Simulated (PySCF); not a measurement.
# C2H7FSi2: core binding energies at several levels of theory, part 4 of 4

PySCF 2.14.0. Atoms count from 0. Earlier steps stand in the parts before.

### Step 9. Core holes by ΔSCF: SCAN, X2C

Job settings and geometry (Å):

```
{"job": {"kind": "xps", "basis": "def2-TZVP"}, "charge": 0, "multiplicity": 1}
F     -2.171531     1.758964     0.356340
C     -1.451257     0.621256     0.156929
C     -0.819932     0.000986     1.379128
Si     0.439810     0.648491     0.131931
Si     1.542580    -0.857941    -1.246322
H     -1.973967    -0.069194    -0.519220
H     -0.987816    -1.064734     1.568341
H     -0.899518     0.620385     2.280982
H      1.076249     1.930135     0.531978
H      2.743132    -1.439807    -0.572287
H      0.572811    -1.957013    -1.545356
H      1.971433    -0.217806    -2.526635
```

Method: delta-SCF UKS SCAN, def2-TZVP on the ionised atom, pcseg-1 elsewhere, spin-free X2C.

Output:

```text
ground state, core basis on atom 0 (F), 130 functions
  cycle   1  E = -760.27331387  |g| = 5.78e-01
  cycle   2  E = -760.10953447  |g| = 1.05e+00
  cycle   3  E = -760.33694368  |g| = 9.41e-02
  cycle   4  E = -760.33892898  |g| = 4.62e-02
  cycle   5  E = -760.33949797  |g| = 1.11e-02
  cycle   6  E = -760.33953400  |g| = 2.85e-03
  cycle   7  E = -760.33953527  |g| = 1.41e-03
  cycle   8  E = -760.33953472  |g| = 5.85e-04
  cycle   9  E = -760.33953511  |g| = 8.59e-05
  E(ground) = -760.40462875 Eh
hole in F 1s of atom 0
  cycle   1  E = -733.99689624  |g| = 2.46e+00
  cycle   2  E = -733.46386760  |g| = 2.09e+00
  cycle   3  E = -734.57507694  |g| = 7.26e-01
  cycle   4  E = -734.79537582  |g| = 3.83e-01
  cycle   5  E = -734.87088021  |g| = 6.94e-02
  cycle   6  E = -734.87253191  |g| = 2.82e-02
  cycle   7  E = -734.87297608  |g| = 7.34e-03
  cycle   8  E = -734.87300578  |g| = 2.78e-03
  cycle   9  E = -734.87301265  |g| = 4.67e-04
  E(ion) = -734.94350858 Eh   <S^2> = 0.7568   hole on atom = 1.000   binding energy = 692.832 eV
ground state, core basis on atom 1 (C), 130 functions
  cycle   1  E = -760.30407532  |g| = 7.69e-02
  cycle   2  E = -760.30209873  |g| = 1.34e-01
  cycle   3  E = -760.30496443  |g| = 6.53e-03
  cycle   4  E = -760.30497347  |g| = 2.78e-03
  cycle   5  E = -760.30497661  |g| = 1.08e-03
  cycle   6  E = -760.30497488  |g| = 1.79e-04
  E(ground) = -760.36790775 Eh
hole in C 1s of atom 1
  cycle   1  E = -748.98560670  |g| = 1.48e+00
  cycle   2  E = -745.25571825  |g| = 2.51e+00
  cycle   3  E = -748.49561953  |g| = 1.42e+00
  cycle   4  E = -749.45681755  |g| = 4.65e-01
  cycle   5  E = -749.53372673  |g| = 2.29e-01
  cycle   6  E = -749.55185317  |g| = 3.90e-02
  cycle   7  E = -749.55273853  |g| = 2.09e-02
  cycle   8  E = -749.55298068  |g| = 6.21e-03
  cycle   9  E = -749.55301164  |g| = 1.87e-03
  cycle  10  E = -749.55301538  |g| = 7.20e-04
  cycle  11  E = -749.55301610  |g| = 2.88e-04
  E(ion) = -749.61547922 Eh   <S^2> = 0.7738   hole on atom = 1.000   binding energy = 292.588 eV
ground state, core basis on atom 2 (C), 130 functions
  cycle   1  E = -760.30109483  |g| = 1.90e-02
  cycle   2  E = -760.30102088  |g| = 2.48e-02
  cycle   3  E = -760.30117800  |g| = 3.51e-03
  cycle   4  E = -760.30117867  |g| = 1.25e-03
  cycle   5  E = -760.30118012  |g| = 5.41e-04
  cycle   6  E = -760.30117992  |g| = 1.17e-04
  E(ground) = -760.36512559 Eh
hole in C 1s of atom 2
  cycle   1  E = -749.05133110  |g| = 1.48e+00
  cycle   2  E = -748.21992210  |g| = 1.78e+00
  cycle   3  E = -749.52862712  |g| = 4.59e-01
  cycle   4  E = -749.59613091  |g| = 2.76e-01
  cycle   5  E = -749.62015017  |g| = 6.12e-02
  cycle   6  E = -749.62165857  |g| = 9.63e-03
  cycle   7  E = -749.62173559  |g| = 2.80e-03
  cycle   8  E = -749.62174382  |g| = 1.56e-03
  cycle   9  E = -749.62174537  |g| = 9.08e-04
  cycle  10  E = -749.62174679  |g| = 3.71e-04
  E(ion) = -749.68415621 Eh   <S^2> = 0.7688   hole on atom = 1.000   binding energy = 290.644 eV
ground state, core basis on atom 3 (Si), 132 functions
  cycle   1  E = -760.32634036  |g| = 3.66e-02
  cycle   2  E = -760.32631335  |g| = 2.84e-02
  cycle   3  E = -760.32644409  |g| = 1.08e-02
  cycle   4  E = -760.32647363  |g| = 2.20e-03
  cycle   5  E = -760.32647572  |g| = 6.38e-04
  cycle   6  E = -760.32647603  |g| = 2.58e-04
  E(ground) = -760.34843587 Eh
hole in Si 1s of atom 3
  cycle   1  E = -691.38241911  |g| = 2.95e+00
  cycle   2  E = -691.20878938  |g| = 1.84e+00
  cycle   3  E = -691.79472472  |g| = 8.83e-01
  cycle   4  E = -692.29421578  |g| = 2.82e-01
  cycle   5  E = -692.32521925  |g| = 1.35e-01
  cycle   6  E = -692.33617675  |g| = 1.93e-02
  cycle   7  E = -692.33625795  |g| = 1.73e-02
  cycle   8  E = -692.33638675  |g| = 2.28e-03
  cycle   9  E = -692.33639270  |g| = 9.80e-04
  cycle  10  E = -692.33639240  |g| = 6.54e-04
  cycle  11  E = -692.33639318  |g| = 2.74e-04
  E(ion) = -692.36693062 Eh   <S^2> = 0.7532   hole on atom = 1.000   binding energy = 1849.871 eV
hole in Si 2p of atom 3
  cycle   1  E = -756.05500146  |g| = 1.19e+00
  cycle   2  E = -755.70851953  |g| = 1.19e+00
  cycle   3  E = -756.26441439  |g| = 4.44e-01
  cycle   4  E = -756.37515009  |g| = 1.48e-01
  cycle   5  E = -756.38396921  |g| = 5.64e-02
  cycle   6  E = -756.38594214  |g| = 1.49e-02
  cycle   7  E = -756.38605355  |g| = 3.59e-03
  cycle   8  E = -756.38605921  |g| = 7.03e-04
  cycle   9  E = -756.38605980  |g| = 4.19e-04
  E(ion) = -756.42094295 Eh   <S^2> = 0.7518   hole on atom = 1.002   binding energy = 106.873 eV
  2p3/2 = 106.637 eV   2p1/2 = 107.248 eV
ground state, core basis on atom 4 (Si), 132 functions
  cycle   1  E = -760.32142908  |g| = 4.51e-02
  cycle   2  E = -760.32120592  |g| = 4.09e-02
  cycle   3  E = -760.32154284  |g| = 2.00e-02
  cycle   4  E = -760.32167688  |g| = 2.12e-03
  cycle   5  E = -760.32167713  |g| = 5.08e-04
  cycle   6  E = -760.32167959  |g| = 3.63e-04
  E(ground) = -760.34329615 Eh
hole in Si 1s of atom 4
  cycle   1  E = -691.36788424  |g| = 2.95e+00
  cycle   2  E = -689.82457055  |g| = 2.30e+00
  cycle   3  E = -687.75384577  |g| = 2.10e+00
  cycle   4  E = -692.22248883  |g| = 3.84e-01
  cycle   5  E = -692.25526236  |g| = 3.16e-01
  cycle   6  E = -692.31126175  |g| = 7.89e-02
  cycle   7  E = -692.31402225  |g| = 2.23e-02
  cycle   8  E = -692.31416700  |g| = 1.06e-02
  cycle   9  E = -692.31421952  |g| = 3.06e-03
  cycle  10  E = -692.31422432  |g| = 7.81e-04
  cycle  11  E = -692.31422556  |g| = 3.50e-04
  E(ion) = -692.34411683 Eh   <S^2> = 0.7523   hole on atom = 1.000   binding energy = 1850.352 eV
hole in Si 2p of atom 4
  cycle   1  E = -756.04099951  |g| = 1.18e+00
  cycle   2  E = -754.89981985  |g| = 1.56e+00
  cycle   3  E = -756.08556254  |g| = 6.56e-01
  cycle   4  E = -756.34788358  |g| = 1.84e-01
  cycle   5  E = -756.36181184  |g| = 8.50e-02
  cycle   6  E = -756.36634343  |g| = 3.35e-02
  cycle   7  E = -756.36705916  |g| = 9.78e-03
  cycle   8  E = -756.36709310  |g| = 2.92e-03
  cycle   9  E = -756.36709887  |g| = 7.13e-04
  cycle  10  E = -756.36709836  |g| = 2.32e-04
  E(ion) = -756.40224060 Eh   <S^2> = 0.7524   hole on atom = 1.003   binding energy = 107.242 eV
  2p3/2 = 107.032 eV   2p1/2 = 107.643 eV
```

It took 35 s on 1 thread of Arm Neoverse V1, shared host; peak memory 0.44 GiB.

Binding energies by hole, beside the orbital energy of the ground state; the difference holds orbital relaxation and, for a density functional, its self-interaction error:

| hole | stands for | environment | ΔSCF (eV; 2p as the shell's mean) | −ε (eV) | ⟨S²⟩ |
| --- | --- | --- | --- | --- | --- |
| F1s on F0 | F0 | fluorine on an sp3 carbon | 692.83 | 666.5 | 0.757 |
| C1s on C1 | C1 | three-membered-ring carbon bearing a halogen | 292.59 | 275.6 | 0.774 |
| C1s on C2 | C2 | three-membered-ring carbon | 290.64 | 273.7 | 0.769 |
| Si1s on Si3 | Si3 | silicon bonded to 2 C, Si, H, in a 3-membered ring | 1849.87 | 1794.3 | 0.753 |
| Si2p on Si3 | Si3 | silicon bonded to 2 C, Si, H, in a 3-membered ring | 106.84 | 96.3 | 0.752 |
| Si1s on Si4 | Si4 | silicon bonded to Si, 3 H | 1850.35 | 1794.6 | 0.752 |
| Si2p on Si4 | Si4 | silicon bonded to Si, 3 H | 107.24 | 96.5 | 0.752 |

With the spin-orbit splitting: Si3 2p3/2 106.64, 2p1/2 107.25 eV; Si4 2p3/2 107.03, 2p1/2 107.64 eV. The table gives each 2p level as the mean over the whole 2p shell (two parts 2p3/2, one part 2p1/2), which differs a little from the single hole in the log.

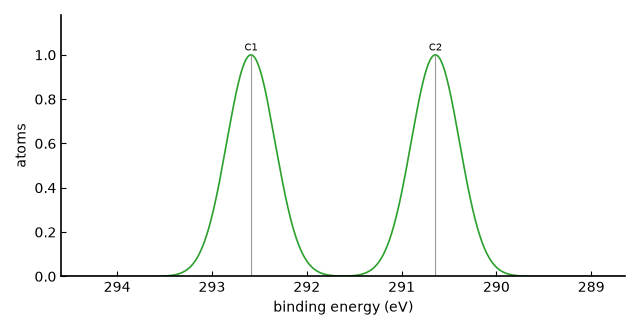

The C1s photoelectron lines, weighted by the number of atoms. Lines are broadened to a width of 0.60 eV (Gaussian).

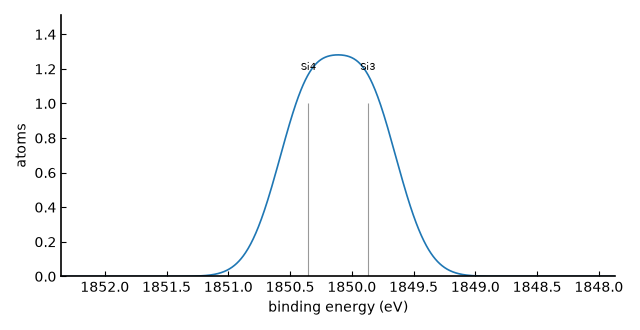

The Si1s photoelectron lines, weighted by the number of atoms. Lines are broadened to a width of 0.60 eV (Gaussian).

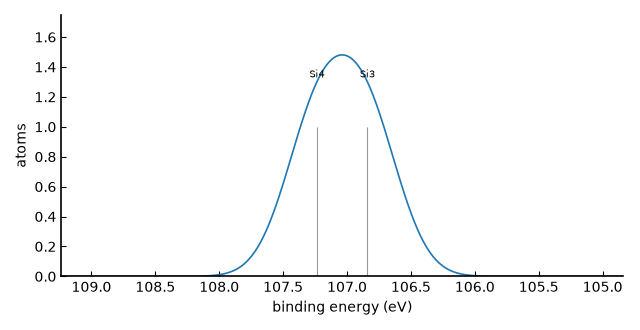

The Si2p photoelectron lines, weighted by the number of atoms. Lines are broadened to a width of 0.60 eV (Gaussian).

### Step 10. X-ray photoelectron lines: SCAN, non-relativistic

The job, as its differences from that of step 9:

```diff
@@ -1,2 +1,2 @@
-{"job": {"kind": "xps", "basis": "def2-TZVP"}, "charge": 0, "multiplicity": 1}
+{"job": {"kind": "xps", "x2c": false}, "charge": 0, "multiplicity": 1}
 F     -2.171531     1.758964     0.356340
```

Level: delta-SCF UKS SCAN, pcX-2 on the ionised atom, pcseg-1 elsewhere, non-relativistic.

Output:

```text
ground state, core basis on atom 0 (F), 144 functions
  cycle   1  E = -759.06168844  |g| = 5.84e-01
  cycle   2  E = -758.89826741  |g| = 1.05e+00
  cycle   3  E = -759.12514544  |g| = 9.50e-02
  cycle   4  E = -759.12698022  |g| = 5.05e-02
  cycle   5  E = -759.12765137  |g| = 1.19e-02
  cycle   6  E = -759.12768815  |g| = 3.06e-03
  cycle   7  E = -759.12769157  |g| = 1.61e-03
  cycle   8  E = -759.12769104  |g| = 5.91e-04
  cycle   9  E = -759.12769229  |g| = 8.53e-05
  E(ground) = -759.19321285 Eh
hole in F 1s of atom 0
  cycle   1  E = -732.81017509  |g| = 2.57e+00
  cycle   2  E = -732.24227575  |g| = 2.36e+00
  cycle   3  E = -733.45804494  |g| = 6.76e-01
  cycle   4  E = -733.61326047  |g| = 4.27e-01
  cycle   5  E = -733.70967146  |g| = 5.62e-02
  cycle   6  E = -733.71072451  |g| = 2.62e-02
  cycle   7  E = -733.71107858  |g| = 8.06e-03
  cycle   8  E = -733.71111449  |g| = 2.88e-03
  cycle   9  E = -733.71111997  |g| = 5.60e-04
  cycle  10  E = -733.71111864  |g| = 1.84e-04
  E(ion) = -733.78176258 Eh   <S^2> = 0.7574   hole on atom = 1.000   binding energy = 691.481 eV
ground state, core basis on atom 1 (C), 144 functions
  cycle   1  E = -759.09143822  |g| = 8.17e-02
  cycle   2  E = -759.08966104  |g| = 1.27e-01
  cycle   3  E = -759.09221860  |g| = 1.24e-02
  cycle   4  E = -759.09223872  |g| = 5.68e-03
  cycle   5  E = -759.09224881  |g| = 1.50e-03
  cycle   6  E = -759.09225035  |g| = 1.82e-04
  E(ground) = -759.15511862 Eh
hole in C 1s of atom 1
  cycle   1  E = -747.77459044  |g| = 1.51e+00
  cycle   2  E = -743.95642537  |g| = 2.71e+00
  cycle   3  E = -747.61861234  |g| = 1.20e+00
  cycle   4  E = -748.27768882  |g| = 4.61e-01
  cycle   5  E = -748.34294123  |g| = 2.01e-01
  cycle   6  E = -748.35755764  |g| = 3.56e-02
  cycle   7  E = -748.35827965  |g| = 1.67e-02
  cycle   8  E = -748.35843067  |g| = 5.64e-03
  cycle   9  E = -748.35845683  |g| = 1.80e-03
  cycle  10  E = -748.35845899  |g| = 5.86e-04
  cycle  11  E = -748.35845899  |g| = 2.17e-04
  E(ion) = -748.42131091 Eh   <S^2> = 0.7751   hole on atom = 1.000   binding energy = 292.082 eV
ground state, core basis on atom 2 (C), 144 functions
  cycle   1  E = -759.08797027  |g| = 4.03e-02
  cycle   2  E = -759.08792091  |g| = 2.16e-02
  cycle   3  E = -759.08794176  |g| = 1.92e-02
  cycle   4  E = -759.08803179  |g| = 2.54e-03
  cycle   5  E = -759.08803536  |g| = 8.99e-04
  cycle   6  E = -759.08803597  |g| = 9.70e-05
  E(ground) = -759.15183025 Eh
hole in C 1s of atom 2
  cycle   1  E = -747.84090147  |g| = 1.51e+00
  cycle   2  E = -746.95833004  |g| = 1.95e+00
  cycle   3  E = -748.36368434  |g| = 3.98e-01
  cycle   4  E = -748.40072489  |g| = 2.86e-01
  cycle   5  E = -748.42653200  |g| = 6.23e-02
  cycle   6  E = -748.42792670  |g| = 9.11e-03
  cycle   7  E = -748.42798139  |g| = 4.06e-03
  cycle   8  E = -748.42799754  |g| = 1.16e-03
  cycle   9  E = -748.42799759  |g| = 8.53e-04
  cycle  10  E = -748.42799841  |g| = 3.80e-04
  E(ion) = -748.49051313 Eh   <S^2> = 0.7701   hole on atom = 1.000   binding energy = 290.109 eV
ground state, core basis on atom 3 (Si), 155 functions
  cycle   1  E = -759.12372414  |g| = 2.42e-02
  cycle   2  E = -759.12369848  |g| = 1.61e-02
  cycle   3  E = -759.12373771  |g| = 1.10e-02
  cycle   4  E = -759.12377233  |g| = 2.46e-03
  cycle   5  E = -759.12377515  |g| = 5.72e-04
  cycle   6  E = -759.12377214  |g| = 1.34e-04
  E(ground) = -759.14645635 Eh
hole in Si 1s of atom 3
  cycle   1  E = -690.36671649  |g| = 4.32e+00
  cycle   2  E = -690.21701365  |g| = 2.25e+00
  cycle   3  E = -690.73272306  |g| = 1.04e+00
  cycle   4  E = -691.33012013  |g| = 4.44e-01
  cycle   5  E = -691.42033899  |g| = 1.68e-01
  cycle   6  E = -691.43475135  |g| = 3.39e-02
  cycle   7  E = -691.43531282  |g| = 1.23e-02
  cycle   8  E = -691.43534685  |g| = 7.86e-03
  cycle   9  E = -691.43537854  |g| = 1.24e-03
  cycle  10  E = -691.43537799  |g| = 6.74e-04
  cycle  11  E = -691.43537772  |g| = 3.35e-04
  E(ion) = -691.46553542 Eh   <S^2> = 0.7533   hole on atom = 1.000   binding energy = 1841.692 eV
hole in Si 2p of atom 3
  cycle   1  E = -754.85582919  |g| = 1.23e+00
  cycle   2  E = -754.51685410  |g| = 1.26e+00
  cycle   3  E = -755.08472871  |g| = 4.25e-01
  cycle   4  E = -755.18015182  |g| = 1.58e-01
  cycle   5  E = -755.18998282  |g| = 5.80e-02
  cycle   6  E = -755.19200381  |g| = 1.39e-02
  cycle   7  E = -755.19206762  |g| = 8.78e-03
  cycle   8  E = -755.19209964  |g| = 7.89e-04
  cycle   9  E = -755.19209998  |g| = 4.73e-04
  E(ion) = -755.22662358 Eh   <S^2> = 0.7521   hole on atom = 1.002   binding energy = 106.664 eV
  2p3/2 = 106.429 eV   2p1/2 = 107.046 eV
ground state, core basis on atom 4 (Si), 155 functions
  cycle   1  E = -759.11992339  |g| = 2.76e-02
  cycle   2  E = -759.11977953  |g| = 2.72e-02
  cycle   3  E = -759.11998895  |g| = 1.31e-02
  cycle   4  E = -759.12004182  |g| = 3.26e-03
  cycle   5  E = -759.12004414  |g| = 5.58e-04
  cycle   6  E = -759.12004645  |g| = 2.63e-04
  E(ground) = -759.14246873 Eh
hole in Si 1s of atom 4
  cycle   1  E = -690.35403978  |g| = 4.32e+00
  cycle   2  E = -689.02800693  |g| = 2.59e+00
  cycle   3  E = -686.33825925  |g| = 2.24e+00
  cycle   4  E = -691.21829972  |g| = 5.67e-01
  cycle   5  E = -691.34020264  |g| = 3.55e-01
  cycle   6  E = -691.41107980  |g| = 9.72e-02
  cycle   7  E = -691.41407355  |g| = 4.79e-02
  cycle   8  E = -691.41499590  |g| = 1.18e-02
  cycle   9  E = -691.41505697  |g| = 3.31e-03
  cycle  10  E = -691.41506351  |g| = 1.30e-03
  cycle  11  E = -691.41506482  |g| = 4.35e-04
  E(ion) = -691.44465517 Eh   <S^2> = 0.7526   hole on atom = 1.000   binding energy = 1842.151 eV
hole in Si 2p of atom 4
  cycle   1  E = -754.84333240  |g| = 1.22e+00
  cycle   2  E = -753.85557316  |g| = 1.56e+00
  cycle   3  E = -754.91849124  |g| = 6.28e-01
  cycle   4  E = -755.15534192  |g| = 1.86e-01
  cycle   5  E = -755.16952120  |g| = 8.44e-02
  cycle   6  E = -755.17390311  |g| = 3.25e-02
  cycle   7  E = -755.17453074  |g| = 1.11e-02
  cycle   8  E = -755.17457182  |g| = 3.37e-03
  cycle   9  E = -755.17457615  |g| = 7.60e-04
  cycle  10  E = -755.17457581  |g| = 2.88e-04
  E(ion) = -755.20909414 Eh   <S^2> = 0.7527   hole on atom = 1.002   binding energy = 107.033 eV
  2p3/2 = 106.821 eV   2p1/2 = 107.437 eV
```

Wall time 36 s (1 thread of Arm Neoverse V1, shared host); peak memory 0.54 GiB.

The holes in one table. −ε is the ground-state orbital energy:

| hole | stands for | environment | ΔSCF (eV; 2p as the shell's mean) | −ε (eV) | ⟨S²⟩ |
| --- | --- | --- | --- | --- | --- |
| F1s on F0 | F0 | fluorine on an sp3 carbon | 691.48 | 665.8 | 0.757 |
| C1s on C1 | C1 | three-membered-ring carbon bearing a halogen | 292.08 | 275.6 | 0.775 |
| C1s on C2 | C2 | three-membered-ring carbon | 290.11 | 273.7 | 0.770 |
| Si1s on Si3 | Si3 | silicon bonded to 2 C, Si, H, in a 3-membered ring | 1841.69 | 1789.2 | 0.753 |
| Si2p on Si3 | Si3 | silicon bonded to 2 C, Si, H, in a 3-membered ring | 106.63 | 96.2 | 0.752 |
| Si1s on Si4 | Si4 | silicon bonded to Si, 3 H | 1842.15 | 1789.4 | 0.753 |
| Si2p on Si4 | Si4 | silicon bonded to Si, 3 H | 107.03 | 96.5 | 0.753 |

With the spin-orbit splitting: Si3 2p3/2 106.43, 2p1/2 107.05 eV; Si4 2p3/2 106.82, 2p1/2 107.44 eV. The table gives each 2p level as the mean over the whole 2p shell (two parts 2p3/2, one part 2p1/2), which differs a little from the single hole in the log.

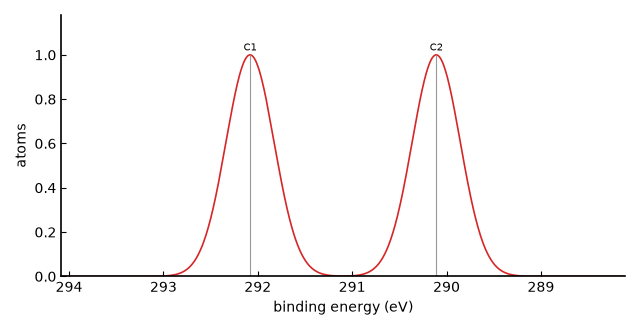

The C1s photoelectron lines, weighted by the number of atoms. Lines are broadened to a width of 0.60 eV (Gaussian).

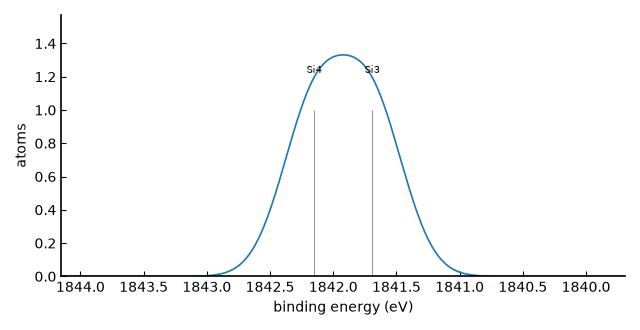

The Si1s photoelectron lines, weighted by the number of atoms. Lines are broadened to a width of 0.60 eV (Gaussian).

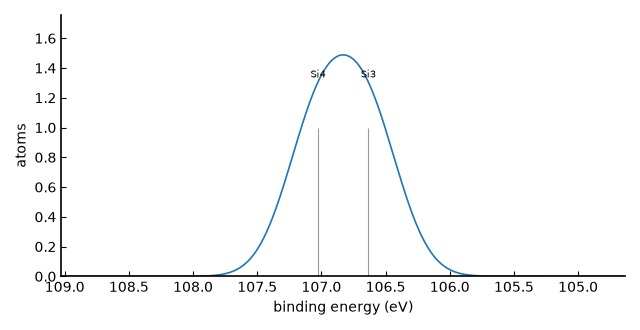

The Si2p photoelectron lines, weighted by the number of atoms. Lines are broadened to a width of 0.60 eV (Gaussian).

### Step 11. Outcome

This closing draws on all 4 parts.

| quantity | value |
| --- | --- |
| point group | C1 |
| rotational constants (main isotopes) | 7.47, 1.42, 1.37 GHz |
| C1s binding energies, SCAN/pcX-2 | C1 292.18, C2 290.21 eV |
| Si1s binding energies, SCAN/pcX-2 | Si4 1846.50, Si3 1846.04 eV |
| Si2p binding energies, SCAN/pcX-2 | Si4 106.98, Si3 106.59 eV |
| F1s binding energies, SCAN/pcX-2 | F0 692.12 eV |
| C1s binding energies, B3LYP/pcX-2 | C1 292.18, C2 290.23 eV |
| Si1s binding energies, B3LYP/pcX-2 | Si4 1845.15, Si3 1844.65 eV |
| Si2p binding energies, B3LYP/pcX-2 | Si4 106.95, Si3 106.55 eV |
| F1s binding energies, B3LYP/pcX-2 | F0 691.78 eV |
| C1s binding energies, PBE0/pcX-2 | C1 291.71, C2 289.75 eV |
| Si1s binding energies, PBE0/pcX-2 | Si4 1844.33, Si3 1843.87 eV |
| Si2p binding energies, PBE0/pcX-2 | Si4 106.64, Si3 106.27 eV |
| F1s binding energies, PBE0/pcX-2 | F0 691.22 eV |
| C1s binding energies, PBE/pcX-2 | C1 291.30, C2 289.40 eV |
| Si1s binding energies, PBE/pcX-2 | Si4 1843.14, Si3 1842.72 eV |
| Si2p binding energies, PBE/pcX-2 | Si4 106.27, Si3 105.92 eV |
| F1s binding energies, PBE/pcX-2 | F0 691.02 eV |
| C1s binding energies, HF/pcX-2 | C1 291.95, C2 289.88 eV |
| Si1s binding energies, HF/pcX-2 | Si4 1847.47, Si3 1846.85 eV |
| Si2p binding energies, HF/pcX-2 | Si4 106.53, Si3 106.01 eV |
| F1s binding energies, HF/pcX-2 | F0 691.09 eV |
| C1s binding energies, SCAN/pcX-1 | C1 292.18, C2 290.21 eV |
| Si1s binding energies, SCAN/pcX-1 | Si4 1846.53, Si3 1846.08 eV |
| Si2p binding energies, SCAN/pcX-1 | Si4 107.12, Si3 106.74 eV |
| F1s binding energies, SCAN/pcX-1 | F0 692.22 eV |
| C1s binding energies, SCAN/def2-TZVP | C1 292.59, C2 290.64 eV |
| Si1s binding energies, SCAN/def2-TZVP | Si4 1850.35, Si3 1849.87 eV |
| Si2p binding energies, SCAN/def2-TZVP | Si4 107.24, Si3 106.84 eV |
| F1s binding energies, SCAN/def2-TZVP | F0 692.83 eV |
| C1s binding energies, SCAN/pcX-2, non-relativistic | C1 292.08, C2 290.11 eV |
| Si1s binding energies, SCAN/pcX-2, non-relativistic | Si4 1842.15, Si3 1841.69 eV |
| Si2p binding energies, SCAN/pcX-2, non-relativistic | Si4 107.03, Si3 106.63 eV |
| F1s binding energies, SCAN/pcX-2, non-relativistic | F0 691.48 eV |

In words: Single values in the summary come from the first sound run of each kind (SCAN/pcX-2), which need not be the best level. The start of the PBE0/def2-SVP relaxation was shaken at random by about 0.01 Å, so part of the energy gained, and of the first lengths quoted, undoes that. At SCAN/pcX-2: Si4 (silicon bonded to Si, 3 H) binds its Si2p electron 0.39 eV more tightly than Si3 (silicon bonded to 2 C, Si, H, in a 3-membered ring). At PBE/pcX-2: C1 (three-membered-ring carbon bearing a halogen) binds its C1s electron 1.90 eV more tightly than C2 (three-membered-ring carbon). At PBE/pcX-2: The Si1s levels kept as sound span 0.43 eV, from Si3 (silicon bonded to 2 C, Si, H, in a 3-membered ring) up to Si4 (silicon bonded to Si, 3 H). At SCAN/pcX-1: C1 (three-membered-ring carbon bearing a halogen) binds its C1s electron 1.97 eV more tightly than C2 (three-membered-ring carbon). At SCAN/pcX-1: The Si2p levels kept as sound span 0.38 eV, from Si3 (silicon bonded to 2 C, Si, H, in a 3-membered ring) up to Si4 (silicon bonded to Si, 3 H). At SCAN/def2-TZVP: Si4 (silicon bonded to Si, 3 H) binds its Si1s electron 0.48 eV more tightly than Si3 (silicon bonded to 2 C, Si, H, in a 3-membered ring). At SCAN/pcX-2, non-relativistic: The C1s levels kept as sound span 1.97 eV, from C2 (three-membered-ring carbon) up to C1 (three-membered-ring carbon bearing a halogen).
